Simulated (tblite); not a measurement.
## Geometry relaxation, with input and output: C4H9B2GeN (part 1 of 2)

- system: C4H9B2GeN
- method: GFN2-xTB geometry optimisation, gas phase (tblite 0.8.0)

It belongs to a series of runs on one base structure; here: C replaced by Ge.

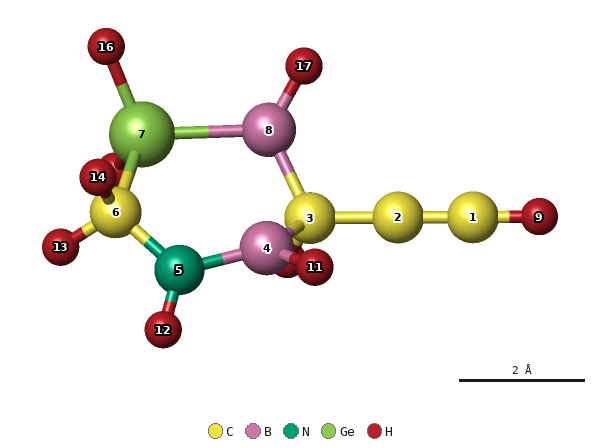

**Figure 1.** The starting structure (ball-and-stick view, seen at a tilt; atoms are numbered from 1 in the order of the input). Sticks mark near contacts.

## Summary

- outcome: converged
- total energy: −555.0126 eV
- hardware: 1 CPU thread, shared host
- wall time: 1.6 s
- peak memory: 0.18 GiB

## The input
```
{"job": {"kind": "relax", "xc": "GFN2-xTB", "basis": "xTB"}, "charge": 0, "multiplicity": 1}
C      3.559200    -1.071600     0.404100
C      2.453900    -0.644800     0.183600
C      1.153100    -0.144200    -0.083300
B     -0.009700    -1.189100     0.268500
N     -1.413600    -1.078800    -0.113400
C     -2.196300     0.031100     0.278200
Ge    -1.198800     1.695400     0.443500
B      0.750900     1.155700     0.749400
H      4.546900    -1.437600     0.601900
H      1.021200     0.125600    -1.145900
H      0.393100    -2.246900     0.677400
H     -1.833000    -1.783400    -0.738900
H     -2.956200     0.210800    -0.503200
H     -2.719500    -0.169600     1.226300
H     -1.187600     2.447700    -0.926200
H     -1.699400     2.585100     1.608400
H      1.328900     1.526600     1.708900
```

The first line tells a small driver script what to run in tblite; the rest is the geometry in Å.

Launch command:
```bash
OMP_NUM_THREADS=1 python <driver script> task.json out
```

## What the program printed
```
step      E/eV     max force
  0    -553.84897    2.489
  1    -554.09311    2.169
  2    -554.08141    6.025
  3    -554.27618    0.685
  4    -554.33463    0.783
  5    -554.43388    1.550
  6    -554.49708    1.218
  7    -554.56032    0.544
  8    -554.60903    0.533
  9    -554.65376    0.641
 10    -554.69227    0.505
 11    -554.72727    0.520
 12    -554.75630    0.542
 13    -554.78202    0.510
 14    -554.80287    0.340
 15    -554.82208    0.414
 16    -554.84183    0.467
 17    -554.86568    0.445
 18    -554.88780    0.324
 19    -554.90190    0.280
 20    -554.91005    0.213
 21    -554.91556    0.199
 22    -554.91972    0.141
 23    -554.92285    0.149
 24    -554.92602    0.147
 25    -554.92984    0.166
 26    -554.93403    0.177
 27    -554.93719    0.111
 28    -554.93878    0.098
 29    -554.93967    0.077
 30    -554.94058    0.070
 31    -554.94174    0.090
 32    -554.94297    0.099
 33    -554.94399    0.100
 34    -554.94477    0.059
 35    -554.94549    0.054
 36    -554.94626    0.084
 37    -554.94701    0.071
 38    -554.94760    0.052
 39    -554.94800    0.040
 40    -554.94834    0.042
 41    -554.94871    0.046
 42    -554.94919    0.058
 43    -554.94979    0.062
 44    -554.95041    0.058
 45    -554.95092    0.059
 46    -554.95136    0.056
 47    -554.95182    0.051
 48    -554.95240    0.066
 49    -554.95310    0.089
 50    -554.95378    0.085
 51    -554.95434    0.059
 52    -554.95479    0.056
 53    -554.95522    0.054
 54    -554.95566    0.058
 55    -554.95608    0.057
 56    -554.95648    0.052
 57    -554.95688    0.054
 58    -554.95736    0.077
 59    -554.95790    0.078
 60    -554.95839    0.053
 61    -554.95878    0.055
 62    -554.95915    0.047
 63    -554.95954    0.065
 64    -554.95990    0.053
 65    -554.96014    0.040
 66    -554.96030    0.044
 67    -554.96050    0.051
 68    -554.96080    0.075
 69    -554.96116    0.072
 70    -554.96144    0.040
 71    -554.96162    0.037
 72    -554.96179    0.039
 73    -554.96203    0.064
 74    -554.96234    0.067
 75    -554.96258    0.040
 76    -554.96270    0.026
 77    -554.96278    0.031
 78    -554.96290    0.033
 79    -554.96306    0.030
 80    -554.96320    0.032
 81    -554.96333    0.026
 82    -554.96350    0.039
 83    -554.96375    0.052
 84    -554.96409    0.047
 85    -554.96440    0.042
 86    -554.96462    0.034
 87    -554.96482    0.044
 88    -554.96508    0.057
 89    -554.96539    0.048
 90    -554.96566    0.059
 91    -554.96581    0.025
 92    -554.96591    0.028
 93    -554.96604    0.035
 94    -554.96631    0.076
 95    -554.96672    0.090
 96    -554.96723    0.096
 97    -554.96775    0.070
 98    -554.96831    0.060
 99    -554.96895    0.069
100    -554.96986    0.115
101    -554.97083    0.130
102    -554.97283    0.121
103    -554.97574    0.106
104    -554.97730    0.086
105    -554.97834    0.170
106    -554.98027    0.193
107    -554.98337    0.184
108    -554.98710    0.227
109    -554.99054    0.192
110    -554.99094    0.266
111    -554.99693    0.160
112    -554.99933    0.144
113    -555.00307    0.158
114    -555.00511    0.226
115    -555.00676    0.109
116    -555.00762    0.104
117    -555.00849    0.082
118    -555.00941    0.136
119    -555.00998    0.060
120    -555.01037    0.056
121    -555.01078    0.057
122    -555.01125    0.059
123    -555.01156    0.056
124    -555.01178    0.040
125    -555.01191    0.022
126    -555.01201    0.021
127    -555.01211    0.031
128    -555.01222    0.027
129    -555.01232    0.026
130    -555.01242    0.022
131    -555.01250    0.022
132    -555.01257    0.018
133    -555.01260    0.011
134    -555.01261    0.007
```

## Trajectory as extended XYZ (Å, eV, eV/Å), 28 of the 135 frames kept, from step=0 to step=134
```
17
Properties=species:S:1:pos:R:3:forces:R:3 step=0 energy=-553.84897
C     3.5592   -1.0716    0.4041    0.0570   0.0020  -0.0040
C     2.4539   -0.6448    0.1836    1.4420  -0.5570   0.0210
C     1.1531   -0.1442   -0.0833   -0.9580   1.6550   0.4620
B    -0.0097   -1.1891    0.2685   -0.9380  -1.2470  -0.5940
N    -1.4136   -1.0788   -0.1134    2.3540  -0.8040  -0.0910
C    -2.1963    0.0311    0.2782   -1.4750   0.2620  -0.7800
Ge   -1.1988    1.6954    0.4435    1.9100   1.2140   0.0240
B     0.7509    1.1557    0.7494   -0.5680  -0.6810   0.3230
H     4.5469   -1.4376    0.6019   -0.7760   0.2800  -0.1310
H     1.0212    0.1256   -1.1459    0.0820  -0.3360   0.1730
H     0.3931   -2.2469    0.6774   -0.3170   0.3010  -0.3450
H    -1.8330   -1.7834   -0.7389    0.1730   0.4690   1.0630
H    -2.9562    0.2108   -0.5032   -0.2240  -0.0920   0.3460
H    -2.7195   -0.1696    1.2263   -0.0700  -0.0410  -0.0870
H    -1.1876    2.4477   -0.9262   -0.5790  -0.0900   0.5830
H    -1.6994    2.5851    1.6084   -0.2620  -0.1650  -0.6550
H     1.3289    1.5266    1.7089    0.1500  -0.1690  -0.3090
17
Properties=species:S:1:pos:R:3:forces:R:3 step=5 energy=-554.43388
C     3.5489   -1.0640    0.4001    1.4280  -0.5290   0.2900
C     2.4659   -0.6320    0.1699   -0.7920   0.4320  -0.1060
C     1.1482   -0.0958   -0.0445   -0.1830  -0.1100   0.0690
B     0.0034   -1.2381    0.2141   -0.2150   0.0040   0.0250
N    -1.3476   -1.0443   -0.1179    0.5380  -0.1910  -0.1850
C    -2.1961    0.0692    0.2353   -0.3190   0.3120  -0.1600
Ge   -1.0876    1.7581    0.4420   -0.4500  -0.1920  -0.0230
B     0.7222    1.1095    0.8180    0.2150  -0.2390  -0.1260
H     4.5237   -1.4339    0.5971   -0.4110   0.1270  -0.1140
H     1.0190    0.0853   -1.1179   -0.0660   0.0210   0.0030
H     0.3804   -2.2759    0.6292   -0.0630  -0.0920  -0.4480
H    -1.8289   -1.7865   -0.6165   -0.0620  -0.0630   0.6260
H    -3.0059    0.1940   -0.5075    0.3420   0.0070   0.1470
H    -2.7102   -0.1746    1.1871    0.1880   0.1650  -0.1800
H    -1.2636    2.4577   -0.8704   -0.2380   0.2300  -0.0250
H    -1.7367    2.5795    1.5251   -0.2290   0.1440  -0.1950
H     1.3578    1.5039    1.6962    0.3170  -0.0270   0.4010
17
Properties=species:S:1:pos:R:3:forces:R:3 step=10 energy=-554.69227
C     3.5732   -1.0623    0.4023   -0.3950   0.1700  -0.0800
C     2.4858   -0.6062    0.1837    0.2000  -0.2790   0.0610
C     1.1468   -0.1140   -0.0133    0.1420   0.1330   0.0160
B     0.0166   -1.2617    0.1857    0.1870   0.1340  -0.1420
N    -1.2981   -1.0136   -0.1516   -0.3610  -0.1700   0.3090
C    -2.1689    0.1063    0.1796    0.2540  -0.0980   0.1450
Ge   -1.1026    1.7633    0.4285    0.2620   0.3610  -0.0110
B     0.7493    1.0768    0.8781   -0.1220   0.3010  -0.0310
H     4.5246   -1.4436    0.5849    0.2990  -0.0760   0.0240
H     0.9926    0.0684   -1.0872    0.0440   0.1170   0.1020
H     0.3615   -2.3466    0.4508    0.0440  -0.1700  -0.2060
H    -1.8560   -1.8299   -0.3398   -0.1910  -0.2830   0.0980
H    -2.9798    0.1958   -0.5354   -0.0130   0.0610  -0.3540
H    -2.6564   -0.1336    1.1293   -0.0840  -0.0050   0.1900
H    -1.3837    2.5364   -0.8394    0.1420   0.0060  -0.0300
H    -1.8476    2.6243    1.4183   -0.1170  -0.0380   0.0680
H     1.4357    1.4523    1.7651   -0.2900  -0.1640  -0.1600
17
Properties=species:S:1:pos:R:3:forces:R:3 step=15 energy=-554.82208
C     3.5920   -1.0620    0.4043   -0.1060   0.0270  -0.0170
C     2.4878   -0.6387    0.2016   -0.0090   0.1190   0.0450
C     1.1571   -0.0978    0.0041   -0.1760  -0.1810  -0.0550
B     0.0250   -1.2733    0.1354   -0.1800  -0.1920  -0.0240
N    -1.3299   -1.0776   -0.0597    0.2990   0.2380   0.1590
C    -2.1417    0.1109    0.1845    0.0070  -0.1170   0.0110
Ge   -1.0865    1.8272    0.4190   -0.1600  -0.2640  -0.0380
B     0.7427    1.1192    0.8599    0.0480  -0.2470   0.0030
H     4.5563   -1.4477    0.5740   -0.1280   0.0510  -0.0430
H     1.0041    0.1092   -1.0612    0.1300   0.0420  -0.1360
H     0.3709   -2.3881    0.2918    0.1310   0.0850  -0.1740
H    -1.9072   -1.9034   -0.1809    0.0420   0.1500   0.1340
H    -2.9087    0.2130   -0.5982    0.1510  -0.0360   0.1660
H    -2.6584   -0.0930    1.1350   -0.1890   0.2330  -0.1220
H    -1.3792    2.5807   -0.8550    0.0960   0.0170  -0.0650
H    -1.9225    2.6308    1.4010    0.0820  -0.0820  -0.0240
H     1.3911    1.4027    1.7841   -0.0390   0.1550   0.1800
17
Properties=species:S:1:pos:R:3:forces:R:3 step=20 energy=-554.91005
C     3.5747   -1.0544    0.4002    0.0890  -0.0480   0.0090
C     2.4689   -0.6320    0.2215   -0.0540  -0.0170  -0.0520
C     1.1335   -0.1226   -0.0014    0.1030   0.1490  -0.0110
B     0.0325   -1.3187    0.0739    0.0910   0.1590   0.1090
N    -1.3208   -1.0942    0.0682    0.0020   0.0390  -0.0540
C    -2.1125    0.1134    0.2028   -0.1360   0.1110   0.0160
Ge   -1.0826    1.8253    0.3989    0.0160   0.0020   0.0320
B     0.7298    1.0870    0.8773   -0.1180   0.0010   0.0450
H     4.5425   -1.4324    0.5513   -0.0390   0.0340   0.0110
H     1.0543    0.1462   -1.0647   -0.0370  -0.0120  -0.0330
H     0.4207   -2.4244    0.0942   -0.0300  -0.0300  -0.0690
H    -1.9223   -1.9040    0.0147   -0.0410  -0.0730   0.0460
H    -2.8203    0.2030   -0.6267    0.0120  -0.1210  -0.1010
H    -2.7271    0.0071    1.1045   -0.0640  -0.0040   0.0460
H    -1.3494    2.6126   -0.8728    0.0830  -0.1310   0.0220
H    -1.9600    2.6033    1.3651    0.1300  -0.0130   0.0010
H     1.3311    1.3968    1.8324   -0.0070  -0.0470  -0.0150
17
Properties=species:S:1:pos:R:3:forces:R:3 step=25 energy=-554.92984
C     3.5724   -1.0572    0.3979   -0.0950   0.0520  -0.0240
C     2.4691   -0.6298    0.2104    0.0810   0.0460  -0.0210
C     1.1432   -0.1005   -0.0116   -0.0280  -0.0710  -0.0270
B     0.0349   -1.2944    0.0911   -0.0150  -0.0020  -0.0660
N    -1.3234   -1.0836    0.0868   -0.0600  -0.0420   0.0500
C    -2.1360    0.1195    0.2091    0.0360  -0.1610  -0.0150
Ge   -1.0872    1.8113    0.4038    0.0840  -0.0200   0.0000
B     0.7126    1.0816    0.8836    0.0750   0.0290   0.0420
H     4.5393   -1.4260    0.5546    0.0700  -0.0420   0.0240
H     1.0544    0.1514   -1.0788   -0.0310   0.0000   0.0250
H     0.4199   -2.4076    0.0683   -0.0450   0.1040   0.0080
H    -1.9182   -1.9041    0.0272    0.0880   0.0940   0.0630
H    -2.8130    0.1715   -0.6470   -0.0860   0.0120  -0.0240
H    -2.7617    0.0164    1.1061   -0.0390  -0.0270  -0.0780
H    -1.3078    2.5736   -0.8789   -0.0030  -0.0190  -0.0350
H    -1.9188    2.6001    1.3783   -0.0270   0.1080   0.0460
H     1.3133    1.3898    1.8387   -0.0040  -0.0620   0.0300
17
Properties=species:S:1:pos:R:3:forces:R:3 step=30 energy=-554.94058
C     3.5748   -1.0539    0.3941    0.0390   0.0040  -0.0020
C     2.4776   -0.6161    0.1976   -0.0180  -0.0200  -0.0170
C     1.1465   -0.0951   -0.0153    0.0020   0.0340  -0.0160
B     0.0342   -1.2813    0.0765   -0.0140  -0.0270  -0.0030
N    -1.3239   -1.0824    0.1180    0.0250   0.0330  -0.0050
C    -2.1441    0.1124    0.2017   -0.0290   0.0610   0.0180
Ge   -1.0815    1.8057    0.4090   -0.0570   0.0020   0.0070
B     0.7181    1.0754    0.8969   -0.0020  -0.0200  -0.0180
H     4.5419   -1.4269    0.5577   -0.0220   0.0090  -0.0030
H     1.0454    0.1595   -1.0793    0.0010   0.0480  -0.0210
H     0.4109   -2.3898    0.0185    0.0350  -0.0360   0.0490
H    -1.9081   -1.9067    0.0993   -0.0140  -0.0610   0.0000
H    -2.8106    0.1519   -0.6688    0.0540   0.0300   0.0250
H    -2.7940    0.0224    1.0809   -0.0380  -0.0290  -0.0080
H    -1.2921    2.5532   -0.8875    0.0130  -0.0120   0.0010
H    -1.9099    2.6249    1.3751    0.0170   0.0200  -0.0350
H     1.3078    1.3588    1.8652    0.0080  -0.0390   0.0280
17
Properties=species:S:1:pos:R:3:forces:R:3 step=35 energy=-554.94549
C     3.5772   -1.0449    0.3880   -0.0280   0.0040  -0.0130
C     2.4777   -0.6164    0.1813   -0.0100   0.0240  -0.0230
C     1.1479   -0.0873   -0.0295   -0.0100  -0.0270  -0.0060
B     0.0341   -1.2775    0.0720    0.0150   0.0280   0.0410
N    -1.3249   -1.0798    0.1286   -0.0150  -0.0460   0.0060
C    -2.1548    0.1125    0.2107    0.0370  -0.0360  -0.0150
Ge   -1.0859    1.8016    0.4165    0.0460   0.0020   0.0210
B     0.7183    1.0686    0.9009   -0.0330  -0.0320   0.0210
H     4.5393   -1.4260    0.5604   -0.0090   0.0120  -0.0100
H     1.0421    0.1835   -1.0896    0.0170   0.0050   0.0060
H     0.4188   -2.3870    0.0348   -0.0110   0.0270   0.0180
H    -1.8999   -1.9138    0.1140   -0.0010   0.0520   0.0100
H    -2.7992    0.1594   -0.6733    0.0080   0.0190  -0.0430
H    -2.8305    0.0083    1.0689    0.0440   0.0000   0.0110
H    -1.2752    2.5326   -0.8940   -0.0070  -0.0150   0.0180
H    -1.8956    2.6513    1.3684   -0.0220   0.0130  -0.0220
H     1.3034    1.3269    1.8813   -0.0200  -0.0310  -0.0200
17
Properties=species:S:1:pos:R:3:forces:R:3 step=40 energy=-554.94834
C     3.5734   -1.0392    0.3804   -0.0070  -0.0060  -0.0100
C     2.4759   -0.6104    0.1661    0.0070  -0.0010   0.0090
C     1.1453   -0.0855   -0.0382   -0.0070   0.0220  -0.0030
B     0.0360   -1.2746    0.0782   -0.0190  -0.0210  -0.0140
N    -1.3234   -1.0818    0.1352    0.0110   0.0270   0.0010
C    -2.1514    0.1112    0.2086    0.0040   0.0160  -0.0020
Ge   -1.0823    1.8006    0.4256   -0.0140  -0.0010  -0.0150
B     0.7115    1.0529    0.9098    0.0100   0.0210   0.0060
H     4.5339   -1.4209    0.5569    0.0160   0.0070  -0.0150
H     1.0422    0.1992   -1.0938   -0.0290  -0.0130  -0.0160
H     0.4216   -2.3825    0.0481    0.0060  -0.0090   0.0270
H    -1.9005   -1.9127    0.1346   -0.0060  -0.0070  -0.0060
H    -2.7841    0.1696   -0.6851    0.0200  -0.0240   0.0130
H    -2.8338    0.0015    1.0608    0.0170   0.0310  -0.0150
H    -1.2711    2.5191   -0.8906    0.0240  -0.0060  -0.0090
H    -1.8990    2.6709    1.3520   -0.0210  -0.0150   0.0150
H     1.2986    1.2948    1.8908   -0.0120  -0.0210   0.0340
17
Properties=species:S:1:pos:R:3:forces:R:3 step=45 energy=-554.95092
C     3.5670   -1.0378    0.3666    0.0190   0.0150  -0.0100
C     2.4718   -0.6023    0.1541    0.0000   0.0070  -0.0230
C     1.1406   -0.0770   -0.0481    0.0000  -0.0320   0.0190
B     0.0376   -1.2747    0.0793    0.0190   0.0080   0.0550
N    -1.3199   -1.0814    0.1486   -0.0150  -0.0150  -0.0100
C    -2.1415    0.1153    0.2054   -0.0080   0.0060  -0.0070
Ge   -1.0798    1.8036    0.4310    0.0210   0.0300   0.0000
B     0.7068    1.0449    0.9204    0.0000  -0.0120  -0.0010
H     4.5324   -1.4084    0.5420   -0.0040  -0.0040  -0.0160
H     1.0289    0.2073   -1.1038   -0.0090  -0.0030   0.0290
H     0.4273   -2.3813    0.0716    0.0070  -0.0040  -0.0020
H    -1.9040   -1.9084    0.1532    0.0340   0.0040   0.0020
H    -2.7594    0.1650   -0.6970   -0.0390   0.0110  -0.0190
H    -2.8332    0.0170    1.0493   -0.0270  -0.0010   0.0120
H    -1.2485    2.5026   -0.8960    0.0100   0.0340  -0.0200
H    -1.9127    2.6766    1.3443    0.0030  -0.0310  -0.0170
H     1.2796    1.2508    1.9185   -0.0100  -0.0140   0.0100
17
Properties=species:S:1:pos:R:3:forces:R:3 step=50 energy=-554.95378
C     3.5679   -1.0283    0.3468    0.0120   0.0150  -0.0140
C     2.4727   -0.5935    0.1339    0.0160  -0.0240   0.0180
C     1.1375   -0.0765   -0.0478    0.0120   0.0300   0.0090
B     0.0419   -1.2747    0.1061   -0.0230   0.0070  -0.0250
N    -1.3164   -1.0768    0.1490    0.0020   0.0160   0.0320
C    -2.1380    0.1223    0.1959    0.0010  -0.0230  -0.0020
Ge   -1.0710    1.8124    0.4287   -0.0130  -0.0660  -0.0520
B     0.7040    1.0325    0.9337   -0.0240  -0.0060   0.0330
H     4.5328   -1.3993    0.5185    0.0370  -0.0100  -0.0210
H     1.0053    0.2082   -1.1000   -0.0070  -0.0020   0.0030
H     0.4337   -2.3812    0.1107   -0.0080   0.0150   0.0200
H    -1.8957   -1.9056    0.1602   -0.0330  -0.0160  -0.0030
H    -2.7560    0.1671   -0.7089    0.0100   0.0110   0.0220
H    -2.8331    0.0287    1.0400    0.0140   0.0020  -0.0310
H    -1.2253    2.5049   -0.9066    0.0160   0.0270   0.0240
H    -1.9277    2.6701    1.3309    0.0070   0.0160  -0.0030
H     1.2605    1.2018    1.9485   -0.0200   0.0090  -0.0110
17
Properties=species:S:1:pos:R:3:forces:R:3 step=55 energy=-554.95608
C     3.5761   -1.0165    0.3251    0.0120  -0.0050  -0.0110
C     2.4750   -0.5910    0.1221   -0.0020   0.0110   0.0210
C     1.1377   -0.0718   -0.0459    0.0030  -0.0290   0.0050
B     0.0416   -1.2708    0.1207    0.0010  -0.0120   0.0040
N    -1.3171   -1.0773    0.1637    0.0000  -0.0120  -0.0330
C    -2.1355    0.1226    0.1885   -0.0230   0.0160  -0.0090
Ge   -1.0680    1.8068    0.4195   -0.0060   0.0340   0.0450
B     0.6922    1.0172    0.9511    0.0220  -0.0140  -0.0250
H     4.5419   -1.3925    0.4893   -0.0110   0.0170  -0.0330
H     0.9883    0.2132   -1.0960    0.0310   0.0050   0.0170
H     0.4378   -2.3748    0.1425   -0.0090  -0.0030   0.0140
H    -1.8976   -1.9060    0.1739   -0.0100  -0.0010   0.0090
H    -2.7463    0.1684   -0.7196   -0.0010  -0.0330  -0.0300
H    -2.8387    0.0413    1.0248   -0.0160  -0.0060   0.0170
H    -1.1953    2.5130   -0.9105    0.0030   0.0030   0.0030
H    -1.9323    2.6681    1.3141    0.0170   0.0090  -0.0160
H     1.2332    1.1621    1.9762   -0.0100   0.0210   0.0220
17
Properties=species:S:1:pos:R:3:forces:R:3 step=60 energy=-554.95839
C     3.5873   -1.0062    0.2974   -0.0220  -0.0060  -0.0080
C     2.4788   -0.5880    0.1219   -0.0030  -0.0260  -0.0060
C     1.1385   -0.0768   -0.0379   -0.0100   0.0140   0.0220
B     0.0383   -1.2718    0.1369    0.0040  -0.0030   0.0160
N    -1.3212   -1.0775    0.1607   -0.0020   0.0130   0.0230
C    -2.1399    0.1248    0.1758    0.0220  -0.0170  -0.0110
Ge   -1.0640    1.8065    0.4194   -0.0020  -0.0180  -0.0280
B     0.6865    1.0015    0.9659   -0.0240   0.0340   0.0310
H     4.5554   -1.3808    0.4437    0.0270   0.0120  -0.0190
H     0.9856    0.2159   -1.0849    0.0260  -0.0040   0.0050
H     0.4360   -2.3731    0.1896   -0.0100  -0.0320  -0.0040
H    -1.9043   -1.9047    0.1815    0.0130   0.0110  -0.0030
H    -2.7429    0.1577   -0.7384   -0.0130   0.0220   0.0070
H    -2.8451    0.0479    1.0131    0.0000  -0.0030  -0.0440
H    -1.1674    2.5247   -0.9071    0.0020  -0.0230  -0.0040
H    -1.9321    2.6749    1.2960   -0.0180   0.0290   0.0400
H     1.2035    1.1370    2.0060    0.0080  -0.0020  -0.0190
```

Hardware: one thread of Arm Neoverse N1. The machine was shared with other jobs.
